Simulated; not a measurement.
# Slab bands of 2 layers of Ag on Au(111)

Wanted: the bands of 2 layers of Ag on Au(111), and its levels against the vacuum.

Calculated with an electronic-structure code; plane-wave DFT, PBE, built-in PAW, in the first sound run; inputs show where later runs differ.

## Step 1: The structure

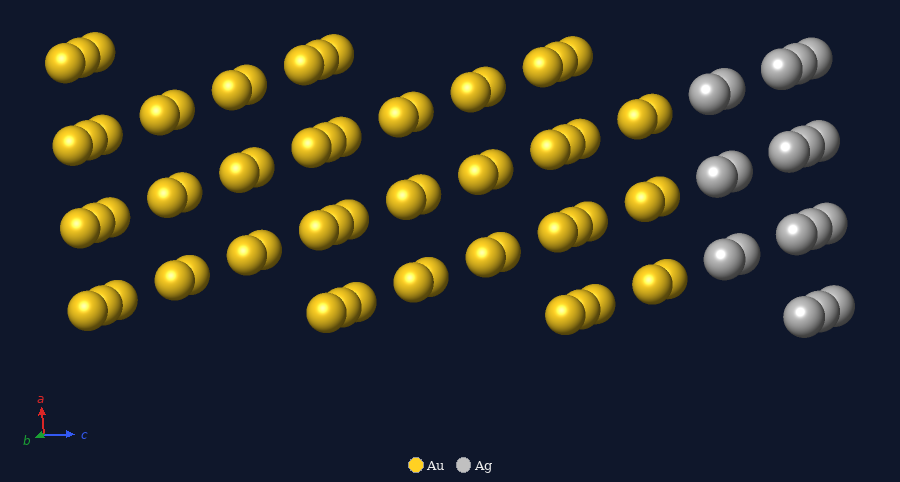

Start, viewed from the side, with the c axis across the page; gold yellow, silver light grey. 3×2×1 cells are drawn. Some periodic images of atoms are drawn too.

The cell holds 10 atoms: 8 Au and 2 Ag. Cell: a = 2.885 Å, b = 2.885 Å, c = 39.200 Å, α = 90.0°, β = 90.0°, γ = 60.0°. Vacuum lies along c.

## Step 2: Relaxation

The structure is relaxed first, because levels and dipoles at a surface follow the positions of the outer atoms.

File input.yaml:

```yaml
crystal:
  lattice:
    - [2.8849956672, 0.0, 0.0]
    - [1.4424978336, 2.4984795376, 0.0]
    - [0.0, 0.0, 39.2003018846]
  atoms:
    - { symbol: Au, position: [0.0, 0.0, 0.2295900686] }
    - { symbol: Au, position: [0.3333333333, 0.3333333333, 0.2896811645] }
    - { symbol: Au, position: [0.6666666667, 0.6666666667, 0.3497722603] }
    - { symbol: Au, position: [0.0, 0.0, 0.4098633562] }
    - { symbol: Au, position: [0.3333333333, 0.3333333333, 0.4699544521] }
    - { symbol: Au, position: [0.6666666667, 0.6666666667, 0.5300455479] }
    - { symbol: Au, position: [0.0, 0.0, 0.5901366438] }
    - { symbol: Au, position: [0.3333333333, 0.3333333333, 0.6502277397] }
    - { symbol: Ag, position: [0.6666666667, 0.6666666667, 0.7103188355] }
    - { symbol: Ag, position: [0.0, 0.0, 0.7704099314] }
kpoints:
  mp_grid: { grid: [18, 18, 1] }
hamiltonian:
  xc: pbe
scf:
  occupations: { method: fermi_dirac, width: 0.1 }
  convergence: { dr2_threshold: 1.0e-08 }
efield:
  axis: 3
  dipole_correction: true
  ramp_position: 0.97
  ramp_width: 0.06
relax:
  f_tol: 0.01
  max_steps: 60
  constraints: [{ sites: [2, 3, 4, 5] }]
output:
  write_potential: true
  write_density: true
  volumetric_format: npy
```

Run with:

```
> dft run input.yaml --threads 8 --pin off --max-ram 12288MiB --backend cpu --events-out ev --progress --plain --runs-dir out
```

Numbers of over 12 decimals in the logs are rounded to 6 here.

The program printed:

```text
Engine: dft, aarch64-unknown-linux-gnu
Pseudopotentials: kind: paw
Pseudopotential: Au, paw, valence charge 19, recommended cutoff 420 eV (normal), Au.paw
Pseudopotential: Ag, paw, valence charge 19, recommended cutoff 420 eV (normal), Ag.paw
Functional definition: PBE
  parameter kappa = 0.804
  parameter beta = 0.066725
  exchange = pbe_x(kappa = kappa, mu = beta*pi^2/3)
  correlation = pbe_c(beta = beta)
Crystal: 10 atoms, lattice volume = 282.560 Å³
Basis set: ecut = 420 eV, 5519 PW (Γ), exchange–correlation on 40×40×540 points (8 copies of the dense FFT grid, shifted against one another)
Bands: 114, of which v1, the nominal top of the filled ones, is band 95 counted from 1 (94 counted from 0)
Symmetry: 6 space group operations
Space group: P3m1 (ITA 156), of the structure as read, at distance tolerance 6.6e-5 Å
k-points: 37 of 324 (time reversal used)
Non-local potential: Au, projectors of the file, l = 0: 3, l = 1: 2, l = 2: 2, l = 3: 1
Non-local potential: Ag, projectors of the file, l = 0: 3, l = 1: 2, l = 2: 2, l = 3: 1
PAW form: soft (Blöchl's): semilocal exchange-correlation on the pseudo side does not see the compensation charge
PAW one-centre angular grid: Au, 590 points (default); XC on 64 Gauss nodes
PAW one-centre angular grid: Ag, 590 points (default); XC on 64 Gauss nodes
Initial density: superposition of atomic densities (neutral atoms: chi_scale 0, normalization atom), corrected by the library's trained network
Initial wavefunctions: pseudopotential atomic-orbital guess
Functional: x = pbe(κ = 0.804, μ = 0.219515), c = pbe(β = 0.066725)
SCF iter   1: F=—  HF=-120374.996362 eV  |F-HF|=—  |Δ(HF+E_count)|=         —  Δρ=3.11e-3  dr2=1.76e0  ethr=1.77e-3  p=0.013 e·Å  D=8.52e-3 V/Å  ΔV_dip=-0.33 eV  dr2_dipole=4.97e-2  V_vac-E_F(+/−)=4.20/4.53 eV  ⟨swp⟩=6.3  Hψ=16291  notcnv=0  defer=193
efield: sawtooth ramp at fractional position 0.9700 (set: `efield.ramp_position`, or a place that a band, a saddle search or an elastic batch's reference lends), width 0.0600; the density the first Hamiltonian is built on has a dipole p = 0.013 e·Å; the dipole correction subtracts the counter field D = 8.52e-3 V/Å, which shifts the + side's vacuum level by -0.33 eV against the − side's; the planar-averaged density in the ramp window peaks in size at 7.2e-6 e/Å³
preconditioner: auto → LDOS  [metal: Δε(μ)=0.060 eV  Ē_g=9.802 eV  σ=0.100 eV  W_gap=0.15  n_scr=60 (ndim 8)  ℏωp=23.2 eV  f_vac=0.381  D(μ)=2.84/eV (n_scr^D=16)  β→1.0]
SCF iter   2: F=—  HF=-120374.971921 eV  |F-HF|=—  |Δ(HF+E_count)|=   2.44e-2  Δρ=1.32e-3  dr2=3.52e-2  ethr=9.28e-4  p=0.030 e·Å  D=1.91e-2 V/Å  ΔV_dip=-0.75 eV  dr2_dipole=8.67e-5  V_vac-E_F(+/−)=4.44/5.19 eV  ⟨swp⟩=1.8  Hψ=5006  notcnv=0  defer=218
SCF iter   3: F=—  HF=-120374.971842 eV  |F-HF|=—  |Δ(HF+E_count)|=   7.86e-5  Δρ=7.97e-4  dr2=5.63e-3  ethr=1.85e-5  p=0.025 e·Å  D=1.60e-2 V/Å  ΔV_dip=-0.63 eV  dr2_dipole=2.60e-5  V_vac-E_F(+/−)=4.45/5.07 eV  ⟨swp⟩=2.1  Hψ=6457  notcnv=0  defer=218
SCF iter   4: F=—  HF=-120374.970974 eV  |F-HF|=—  |Δ(HF+E_count)|=   8.69e-4  Δρ=2.64e-4  dr2=4.00e-4  ethr=2.96e-6  p=0.027 e·Å  D=1.73e-2 V/Å  ΔV_dip=-0.68 eV  dr2_dipole=3.45e-7  V_vac-E_F(+/−)=4.45/5.13 eV  ⟨swp⟩=2.7  Hψ=6665  notcnv=0  defer=218
SCF iter   5: F=—  HF=-120374.970882 eV  |F-HF|=—  |Δ(HF+E_count)|=   9.14e-5  Δρ=4.44e-5  dr2=8.49e-6  ethr=2.10e-7  p=0.027 e·Å  D=1.72e-2 V/Å  ΔV_dip=-0.68 eV  dr2_dipole=5.26e-7  V_vac-E_F(+/−)=4.45/5.13 eV  ⟨swp⟩=3.0  Hψ=7508  notcnv=0  defer=218
SCF iter   6: F=—  HF=-120374.971062 eV  |F-HF|=—  |Δ(HF+E_count)|=   1.80e-4  Δρ=1.70e-5  dr2=2.12e-6  ethr=4.47e-9  p=0.027 e·Å  D=1.73e-2 V/Å  ΔV_dip=-0.68 eV  dr2_dipole=1.94e-7  V_vac-E_F(+/−)=4.45/5.13 eV  ⟨swp⟩=2.4  Hψ=7580  notcnv=0  defer=215
SCF iter   7: F=—  HF=-120374.971062 eV  |F-HF|=—  |Δ(HF+E_count)|=   1.78e-7  Δρ=4.90e-6  dr2=1.15e-7  ethr=1.11e-9  p=0.027 e·Å  D=1.73e-2 V/Å  ΔV_dip=-0.68 eV  dr2_dipole=2.06e-8  V_vac-E_F(+/−)=4.46/5.13 eV  ⟨swp⟩=2.2  Hψ=6148  notcnv=0  defer=215
SCF iter   8: F=—  HF=-120374.971062 eV  |F-HF|=—  |Δ(HF+E_count)|=   2.30e-8  Δρ=1.69e-6  dr2=1.63e-8  ethr=5.26e-12  p=0.027 e·Å  D=1.73e-2 V/Å  ΔV_dip=-0.68 eV  dr2_dipole=2.56e-9  V_vac-E_F(+/−)=4.46/5.14 eV  ⟨swp⟩=10.9  Hψ=30671  notcnv=0
SCF iter   9: F=-120374.971062 eV  HF=-120374.971062 eV  |F-HF|=6.93e-9  |Δ(HF+E_count)|=   1.18e-8  Δρ=6.16e-7  dr2=1.33e-9  ethr=5.26e-12  p=0.027 e·Å  D=1.73e-2 V/Å  ΔV_dip=-0.68 eV  dr2_dipole=1.85e-10  V_vac-E_F(+/−)=4.46/5.14 eV  ⟨swp⟩=9.5  Hψ=27217  notcnv=0
SCF 1 converged in 9 iterations: F = -120374.971062 eV  dr2 = 1.33e-9
  greatest PAW one-centre occupation: 1.000 electrons in one spin orbital (limit 2), on the Ag atom at site 8 (counted from 0), in its partial waves of l = 0
relax step   1: F+E_penalty+E_count = -120374.97106181 eV  Δ(F+E_penalty+E_count) = +0.000e0 eV  max|allowed force component| = 4.791e-1 eV/Å  Δτ_max = 0.0000 Å  (9 SCF iters, accepted)
Initial density: handed on by an earlier stage of this run
Initial wavefunctions: those handed on with the density
iter 1 solved again at ethr=7.12e-5 eV; its pass at ethr=3.10e-3 eV (dr2=1.35e-1 eV) is discarded
SCF iter   1: F=—  HF=-120375.070652 eV  |F-HF|=—  |Δ(HF+E_count)|=         —  Δρ=5.37e-3  dr2=1.21e-1  ethr=7.12e-5  p=0.027 e·Å  D=1.73e-2 V/Å  ΔV_dip=-0.68 eV  dr2_dipole=3.76e-2  V_vac-E_F(+/−)=4.48/5.16 eV  ⟨swp⟩=2.1  Hψ=16838  notcnv=0  defer=258
efield: sawtooth ramp at fractional position 0.9700 (set: `efield.ramp_position`, or a place that a band, a saddle search or an elastic batch's reference lends), width 0.0600; the density the first Hamiltonian is built on has a dipole p = 0.027 e·Å; the dipole correction subtracts the counter field D = 1.73e-2 V/Å, which shifts the + side's vacuum level by -0.68 eV against the − side's; the planar-averaged density in the ramp window peaks in size at 2.6e-5 e/Å³
preconditioner: auto → LDOS  [metal: Δε(μ)=0.023 eV  Ē_g=9.792 eV  σ=0.100 eV  W_gap=0.06  n_scr=60 (ndim 8)  ℏωp=23.2 eV  f_vac=0.374  D(μ)=2.86/eV (n_scr^D=16)  β→1.0]
SCF iter   2: F=—  HF=-120375.074780 eV  |F-HF|=—  |Δ(HF+E_count)|=   4.13e-3  Δρ=4.05e-3  dr2=1.58e-1  ethr=6.38e-5  p=0.025 e·Å  D=1.61e-2 V/Å  ΔV_dip=-0.63 eV  dr2_dipole=1.33e-3  V_vac-E_F(+/−)=4.41/5.04 eV  ⟨swp⟩=2.4  Hψ=6784  notcnv=0  defer=258
SCF iter   3: F=—  HF=-120375.048089 eV  |F-HF|=—  |Δ(HF+E_count)|=   2.67e-2  Δρ=8.63e-4  dr2=4.93e-3  ethr=6.38e-5  p=0.031 e·Å  D=1.96e-2 V/Å  ΔV_dip=-0.77 eV  dr2_dipole=2.02e-5  V_vac-E_F(+/−)=4.46/5.23 eV  ⟨swp⟩=2.1  Hψ=6701  notcnv=0  defer=258
[...]
SCF iter   7: F=—  HF=-120375.073273 eV  |F-HF|=—  |Δ(HF+E_count)|=   1.67e-4  Δρ=7.42e-6  dr2=1.79e-7  ethr=3.05e-9  p=0.029 e·Å  D=1.88e-2 V/Å  ΔV_dip=-0.74 eV  dr2_dipole=6.37e-8  V_vac-E_F(+/−)=4.49/5.23 eV  ⟨swp⟩=2.1  Hψ=7410  notcnv=0  defer=283
SCF iter   8: F=—  HF=-120375.073273 eV  |F-HF|=—  |Δ(HF+E_count)|=   2.45e-7  Δρ=2.91e-6  dr2=3.42e-8  ethr=9.43e-11  p=0.029 e·Å  D=1.88e-2 V/Å  ΔV_dip=-0.74 eV  dr2_dipole=2.22e-9  V_vac-E_F(+/−)=4.49/5.23 eV  ⟨swp⟩=3.0  Hψ=7321  notcnv=0  defer=283
SCF iter   9: F=-120375.073273 eV  HF=-120375.073273 eV  |F-HF|=3.32e-9  |Δ(HF+E_count)|=   2.35e-8  Δρ=8.01e-7  dr2=1.88e-9  ethr=5.26e-12  p=0.029 e·Å  D=1.88e-2 V/Å  ΔV_dip=-0.74 eV  dr2_dipole=7.48e-11  V_vac-E_F(+/−)=4.49/5.23 eV  ⟨swp⟩=10.0  Hψ=28261  notcnv=0
SCF 3 converged in 9 iterations: F = -120375.073273 eV  dr2 = 1.88e-9
relax step   3: F+E_penalty+E_count = -120375.07327314 eV  Δ(F+E_penalty+E_count) = -2.582e-2 eV  max|allowed force component| = 1.650e-1 eV/Å  Δτ_max = 0.1948 Å  (9 SCF iters, accepted)
[...]
relax step   4: F+E_penalty+E_count = -120375.07685238 eV  Δ(F+E_penalty+E_count) = -3.579e-3 eV  max|allowed force component| = 1.500e-2 eV/Å  Δτ_max = 0.0603 Å  (8 SCF iters, accepted)
SCF iter   1: F=—  HF=-120375.076729 eV  |F-HF|=—  |Δ(HF+E_count)|=         —  Δρ=1.29e-4  dr2=5.32e-5  ethr=5.66e-7  p=0.029 e·Å  D=1.89e-2 V/Å  ΔV_dip=-0.74 eV  dr2_dipole=6.21e-6  V_vac-E_F(+/−)=4.49/5.23 eV  ⟨swp⟩=3.7  Hψ=8198  notcnv=0  defer=275
efield: sawtooth ramp at fractional position 0.9700 (set: `efield.ramp_position`, or a place that a band, a saddle search or an elastic batch's reference lends), width 0.0600; the density the first Hamiltonian is built on has a dipole p = 0.029 e·Å; the dipole correction subtracts the counter field D = 1.89e-2 V/Å, which shifts the + side's vacuum level by -0.74 eV against the − side's; the planar-averaged density in the ramp window peaks in size at 9.7e-6 e/Å³
preconditioner: auto → LDOS  [metal: Δε(μ)=0.022 eV  Ē_g=9.710 eV  σ=0.100 eV  W_gap=0.05  n_scr=60 (ndim 8)  ℏωp=23.2 eV  f_vac=0.366  D(μ)=3.03/eV (n_scr^D=16)  β→1.0]
SCF iter   2: F=—  HF=-120375.076728 eV  |F-HF|=—  |Δ(HF+E_count)|=   1.29e-6  Δρ=1.07e-4  dr2=7.55e-5  ethr=2.80e-8  p=0.030 e·Å  D=1.89e-2 V/Å  ΔV_dip=-0.74 eV  dr2_dipole=6.22e-6  V_vac-E_F(+/−)=4.49/5.23 eV  ⟨swp⟩=3.0  Hψ=8406  notcnv=0  defer=275
SCF iter   3: F=—  HF=-120375.076704 eV  |F-HF|=—  |Δ(HF+E_count)|=   2.44e-5  Δρ=2.31e-5  dr2=2.71e-6  ethr=2.80e-8  p=0.030 e·Å  D=1.89e-2 V/Å  ΔV_dip=-0.74 eV  dr2_dipole=3.95e-7  V_vac-E_F(+/−)=4.49/5.23 eV  ⟨swp⟩=2.1  Hψ=6138  notcnv=0  defer=275
SCF iter   4: F=—  HF=-120375.076885 eV  |F-HF|=—  |Δ(HF+E_count)|=   1.81e-4  Δρ=1.87e-5  dr2=1.50e-6  ethr=1.43e-9  p=0.029 e·Å  D=1.89e-2 V/Å  ΔV_dip=-0.74 eV  dr2_dipole=5.70e-10  V_vac-E_F(+/−)=4.49/5.23 eV  ⟨swp⟩=2.7  Hψ=7754  notcnv=0  defer=275
SCF iter   5: F=—  HF=-120375.076885 eV  |F-HF|=—  |Δ(HF+E_count)|=   2.86e-7  Δρ=6.45e-6  dr2=1.77e-7  ethr=7.90e-10  p=0.029 e·Å  D=1.89e-2 V/Å  ΔV_dip=-0.74 eV  dr2_dipole=3.26e-10  V_vac-E_F(+/−)=4.49/5.23 eV  ⟨swp⟩=2.0  Hψ=6032  notcnv=0  defer=275
SCF iter   6: F=—  HF=-120375.076885 eV  |F-HF|=—  |Δ(HF+E_count)|=   2.72e-8  Δρ=1.46e-6  dr2=1.36e-8  ethr=9.31e-11  p=0.029 e·Å  D=1.89e-2 V/Å  ΔV_dip=-0.74 eV  dr2_dipole=2.74e-10  V_vac-E_F(+/−)=4.49/5.23 eV  ⟨swp⟩=2.0  Hψ=7122  notcnv=0  defer=275
SCF iter   7: F=-120375.076885 eV  HF=-120375.076885 eV  |F-HF|=2.33e-10  |Δ(HF+E_count)|=   2.11e-9  Δρ=4.31e-7  dr2=6.62e-10  ethr=5.26e-12  p=0.029 e·Å  D=1.89e-2 V/Å  ΔV_dip=-0.74 eV  dr2_dipole=3.94e-11  V_vac-E_F(+/−)=4.49/5.23 eV  ⟨swp⟩=9.6  Hψ=26660  notcnv=0
SCF 5 converged in 7 iterations: F = -120375.076885 eV  dr2 = 6.62e-10
relax step   5: F+E_penalty+E_count = -120375.07688455 eV  Δ(F+E_penalty+E_count) = -3.217e-5 eV  max|allowed force component| = 2.528e-3 eV/Å  Δτ_max = 0.0055 Å  (7 SCF iters, accepted)
NSCF: frozen V_eff on 37 k-points
the band table was solved once a step of the walk had ended and its energy, with any forces and stress, was formed, with the checks that follow a solve (20906 applications of the Hamiltonian). They found nothing against the state; the energy, forces and stress were not computed again (output.eigenvalues in the input reference)
WARN: The output density's exchange-correlation potential varies sharply where the density is thin. Do not read a vacuum level from v_tot or v_xc, or from such a field of the output density. On a cell that repeats whose density bears no net charge and no dipole along the vacuum's axis use v_es (v_loc + v_h of the components); under efield.dipole_correction with no amplitude use v_es + v_field, which holds any externa [...]
SCF converged after 7 iterations
Free energy (F): -120375.076885 eV
Harris-Foulkes:  -120375.076885 eV  (|F-HF|=2.33e-10)
Internal energy: -120374.976907 eV  (E = F + TS)
E sigma→0 (E₀):  -120375.026896 eV
Entropy (-TS):   -0.099978 eV (-9.998 meV/atom)
Fermi energy:    10.110658 eV
Dipole field:    D = 0.018878 V/Å  (p = 0.029478 e·Å, saw-weighted, corrected)
Work function:   Φ+ = 4.4933 eV   Φ− = 5.2333 eV
Levels:          The Fermi level and band energies are counted from a zero that moves with the ramp; work functions are not
--- Per-component energies (eV) ---
  E_band       = -3972.387392
  E_kinetic    = 5891.381850
  E_local      = -460624.950391  (includes V_loc(G=0)·N_el)
  E_nonlocal   = 754.783340
  E_hartree    = 228196.293238
  E_xc         = -2192.034619
  E_vxc        = -2669.153091  (∫ρ·V_xc dr)
  E_paw        = -85458.561643  (= ΣΔE_a)
  E_vpaw       = -3716.825493  (= ΣTr[D̂ρ^β])
  E_aug_tail   = 0.012269  (compensation charges beyond the density's cutoff)
  E_efield     = 0.000278  (sawtooth field / dipole correction)
  E_vefield    = -0.226981  (∫n·V_field dr)
  E_ewald      = 193058.098771
  E_smearing   = -0.099978  (= −TS)
  E_closure    = -0.000000  (closes the sum)
  Σ components = -120375.076885   (vs F -120375.076885, Δ=0.00e0)
--- Forces (eV/Å), atoms counted from 1 ---
  atom   1  Au     0.00000000     0.00000000     0.00072033
  atom   2  Au     0.00000000     0.00000000    -0.00105768
  atom   3  Au     0.00000000     0.00000000    -0.37934858
  atom   4  Au    -0.00000000     0.00000000    -0.01558867
  atom   5  Au    -0.00000000    -0.00000000     0.00176958
  atom   6  Au     0.00000000    -0.00000000     0.39220802
  atom   7  Au     0.00000000    -0.00000000     0.00228993
  atom   8  Au     0.00000000    -0.00000000     0.00185040
  atom   9  Ag    -0.00000000    -0.00000000    -0.00252823
  atom  10  Ag     0.00000000    -0.00000000    -0.00031630
  max |Σ_I F_I| component: 1.21e-6 eV/Å
--- Band table (eV; the first three rows and the last of 37) ---
  k-point 0: bands = [... 91 lower, 7.5061, 7.7514, 7.7514, 7.9638, 7.9638, 8.0969, 8.0969, 8.2189, ... 15 higher]
  k-point 1: bands = [... 91 lower, 7.5075, 7.6594, 7.7536, 7.8669, 7.9660, 8.1003, 8.1495, 8.7936, ... 15 higher]
  k-point 2: bands = [... 91 lower, 7.5098, 7.6331, 7.7582, 7.9707, 8.0636, 8.1100, 8.6589, 9.4125, ... 15 higher]
  k-point 36: bands = [... 91 lower, 12.7336, 12.7440, 12.9002, 13.0661, 13.1707, 13.2716, 13.5495, 14.0526, ... 15 higher]
--- Relaxed structure (5 steps of the walk, 5 accepted, 0 SCFs on fresh bases) ---
  F+E_penalty+E_count = -120375.07688455 eV   max|allowed force component| = 2.528e-3 eV/Å
  atoms:
    - { symbol: Au, position: [0, 0, 0.223217] }
    - { symbol: Au, position: [0.333333, 0.333333, 0.287108] }
    - { symbol: Au, position: [0.666667, 0.666667, 0.3497722603] }
    - { symbol: Au, position: [0.0, 0.0, 0.4098633562] }
    - { symbol: Au, position: [0.333333, 0.333333, 0.469954] }
    - { symbol: Au, position: [0.666667, 0.666667, 0.5300455479] }
    - { symbol: Au, position: [0, 0, 0.592947] }
    - { symbol: Au, position: [0.333333, 0.333333, 0.656156] }
    - { symbol: Ag, position: [0.666667, 0.666667, 0.717876] }
    - { symbol: Ag, position: [0, 0, 0.779244] }
```

Run time: 90 s. Hardware: 8 threads of Arm Neoverse V2, shared host; peak memory 1.9 GiB; 12 min of CPU time.

Relaxation path:

```
step  energy less that of the first step (eV)  largest force component (eV/Å)
   1                                   0.0000                          0.4791
   2                                  -0.0764                          0.1683
   3                                  -0.1022                          0.1650
   4                                  -0.1058                          0.0150
   5                                  -0.1058                          0.0025
```

Forces are held to the 6 operations that the run works with; a distortion that breaks them can't arise in this run.

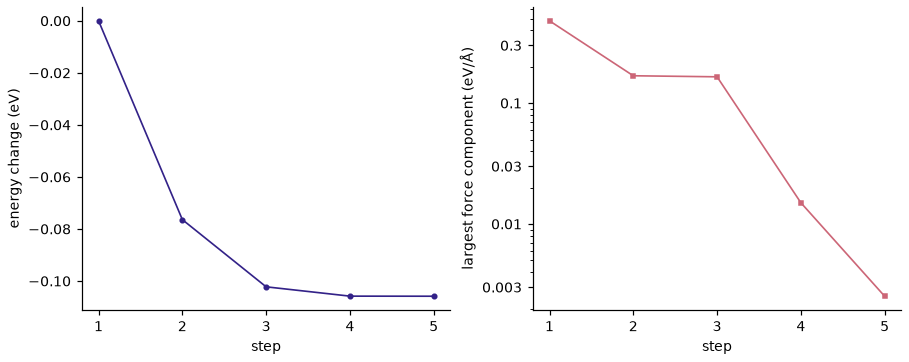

Energy and largest force along the relaxation.

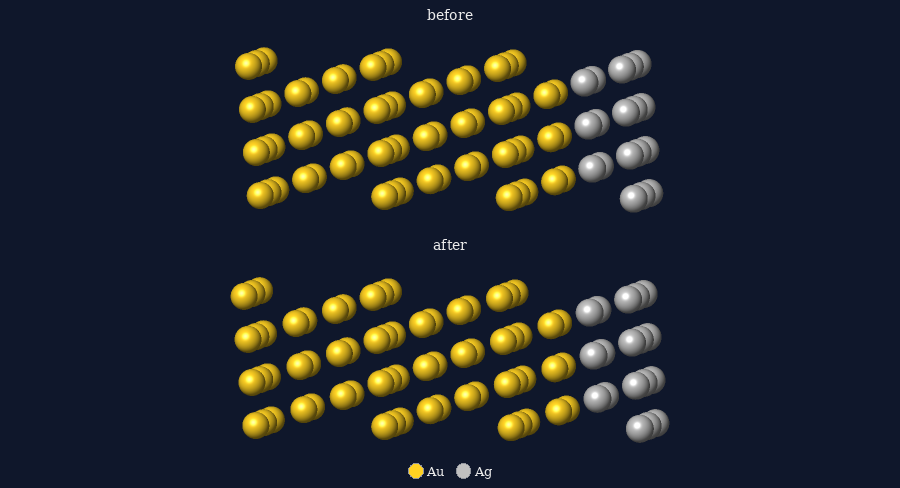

The structure before and after the relaxation, drawn at the same scale.

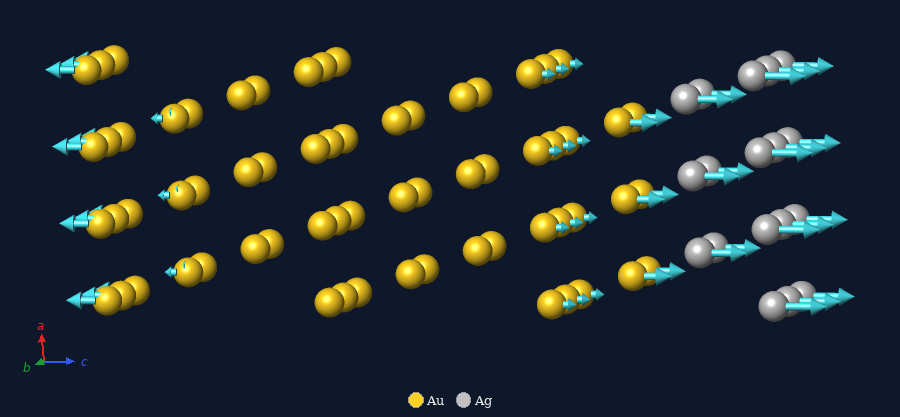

Displacements in the relaxation, exaggerated; the longest in the cell stands for 0.35 Å. 3×2×1 cells are drawn. Some periodic images of atoms are drawn too.

The atoms that moved most (Å):

```
atom     dx     dy      dz  length
Ag10  0.000  0.000   0.346   0.346
 Ag9  0.000  0.000   0.296   0.296
 Au1  0.000  0.000  -0.250   0.250
 Au8  0.000  0.000   0.232   0.232
 Au7  0.000  0.000   0.110   0.110
 Au2  0.000  0.000  -0.101   0.101
```

The relaxed structure:

```cif
data_structure
_symmetry_space_group_name_H-M 'P 1'
_symmetry_Int_Tables_number 1
_cell_length_a 2.8850
_cell_length_b 2.8850
_cell_length_c 39.2003
_cell_angle_alpha 90.000
_cell_angle_beta 90.000
_cell_angle_gamma 60.000
_cell_volume 282.56
loop_
_atom_site_label
_atom_site_type_symbol
_atom_site_fract_x
_atom_site_fract_y
_atom_site_fract_z
_atom_site_occupancy
Au1 Au 0.00000 0.00000 0.22322 1
Au2 Au 0.33333 0.33333 0.28711 1
Au3 Au 0.66667 0.66667 0.34977 1
Au4 Au 0.00000 0.00000 0.40986 1
Au5 Au 0.33333 0.33333 0.46995 1
Au6 Au 0.66667 0.66667 0.53005 1
Au7 Au 0.00000 0.00000 0.59295 1
Au8 Au 0.33333 0.33333 0.65616 1
Ag9 Ag 0.66667 0.66667 0.71788 1
Ag10 Ag 0.00000 0.00000 0.77924 1
```

Numbers from this step:

| Quantity | Value |
| --- | --- |
| energy at zero smearing | -120375.0269 eV |
| work function, upper face | 4.493 eV |
| work function, lower face | 5.233 eV |
| dipole along the normal | 0.02948 e·Å |
| step between the vacuum levels | -0.7400 eV |

The relaxation took 5 steps and lowered the energy by 0.11 eV; the largest force on the free atoms ends at 0.0025 eV/Å.

The work function of the upper face is 4.49 eV.

(Part 1 of 3 ends here.)

[Logs are printed without paths, hosts, clocks, repeated set-up lines and the standing remarks that a program may print on its own settings, such as how far it seeks lower states.]

[Hosts, paths, dates, database ids (printed as entryN), source tags and the programs' standing remarks are cut or masked in the printed files.]

[Maps of the electrostatic potential energy from the program leave out the sawtooth potential of an applied field or a dipole correction, so their vacuum need not be flat; planar profiles and work functions include it.]
